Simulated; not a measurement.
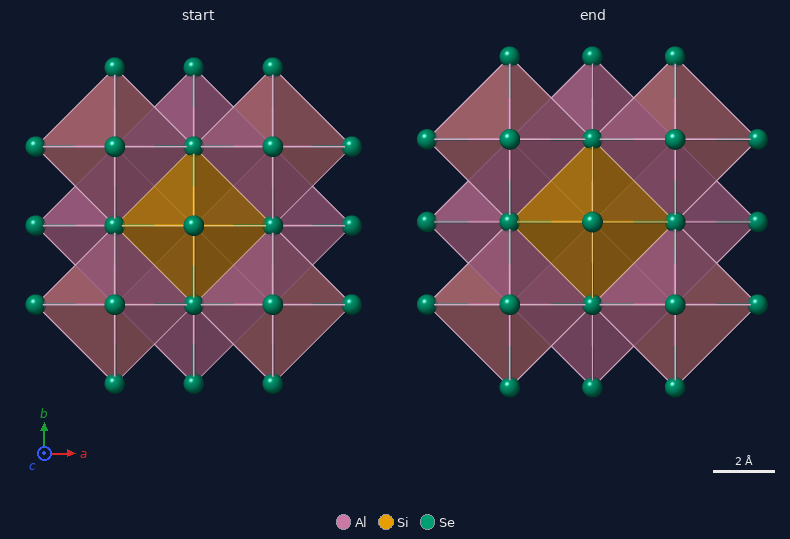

The structure of a crystal of Al$_{3}$SiSe$_{4}$ (a generated structure, set up in I4/mmm) (coarse preliminary run) before (left) and after (right) a relaxation, at one scale.

Style: polyhedral. Shown: the conventional cell (2 times the calculation's cell), along the c axis. Lengths and directions refer to the drawn axes.

Level of theory: DFT PBE, scalar-relativistic, plane waves, PAW. (plane-wave cutoff 420 eV; k-point mesh 6 × 6 × 6; occupations gaussian; smearing width 0.1 eV; no spin polarisation; cell and atoms relaxed; force threshold 0.04 eV/Å; at most 70 steps)

### What changed between the two?

The largest moves relative to the cell, 0.008 Å, are those of Se atoms. Al and Si stay in place. The volume changes by +13.9 %, with a = b 5.234 → 5.475 Å (+4.6 %), c 10.468 → 10.895 Å (+4.1 %). Among the contacts that change: Se–Si 2.617 → 2.738 Å, Al–Se 2.617 → 2.738 Å. The space group stays I4/mmm (No. 139). After 1 accepted move (2 points after the start) the energy has fallen by 0.577 eV per cell of the calculation. The largest force component goes from 0.066 to 0.039 eV/Å. The pressure goes from 10.46 to −0.08 GPa. At 1 point the geometry stayed and the basis and grid were re-selected for the new cell (energy shift of 4.4 meV per cell of the calculation at most each time).

Cost: the PBE cell relaxation behind this (8 atoms in its input) took 43 s on one thread of Arm Neoverse V2, with a peak memory of 0.51 GiB. Launch command: `dft run input.yaml --threads 1 --pin off --max-ram 2560MiB --backend cpu --events-out ev --progress --plain --runs-dir out`. The host was shared with other jobs. The program was a development build.
